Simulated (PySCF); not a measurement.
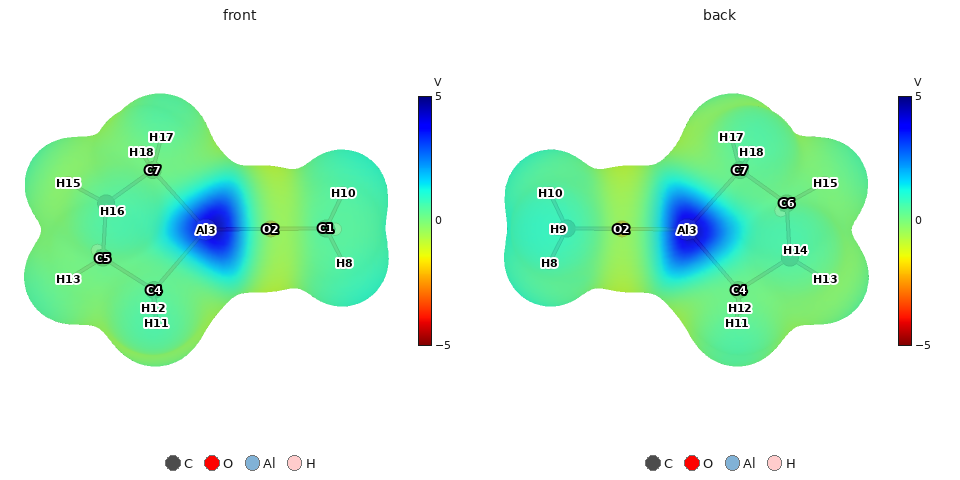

C$_{5}$H$_{11}$AlO (SMILES C[O][Al]1[CH2]CC[CH2]1). The electrostatic potential painted on the density surface at 0.004 e/bohr³, seen from the front and from behind; the colour scale runs from red (negative) to blue (positive).

Geometry: GFN2-xTB.

All numbers below come from PBE0/pcSseg-1, SCF density, gas phase, non-relativistic (PySCF).

```xyz
18

C     3.5511    0.6160   -0.0947
O     2.1783    0.3816    0.0150
Al    0.5623    0.1001    0.1468
C    -0.4597   -1.5059    0.7872
C    -1.8355   -1.0924    0.2462
C    -2.0822    0.4125    0.4481
C    -1.0259    1.2510   -0.2845
H     4.0888    0.0550    0.6729
H     3.9054    0.2997   -1.0785
H     3.7608    1.6805    0.0321
H    -0.1788   -2.4900    0.4033
H    -0.5134   -1.6106    1.8761
H    -2.6399   -1.6565    0.7284
H    -1.8806   -1.3019   -0.8262
H    -3.0933    0.6594    0.1096
H    -2.0309    0.6235    1.5199
H    -1.0408    2.2825    0.0765
H    -1.2744    1.3016   -1.3500
```

### Which sites attract a positive test charge, and which a negative one?

A positive charge is drawn to the negative regions and a negative charge to the positive ones. The most negative region (about −0.7 V) lies over O2, the most positive (about +4.2 V) over Al3.

### What dipole moment does the calculation give?

Its dipole moment is 1.27 D.

Run time: a run of the PBE0/pcSseg-1 NMR shielding calculation behind this (18 atoms in its input) took 51 s of wall time on one thread of Arm Neoverse N1, with a peak memory of 0.82 GiB. The host was shared, so the time is rough.
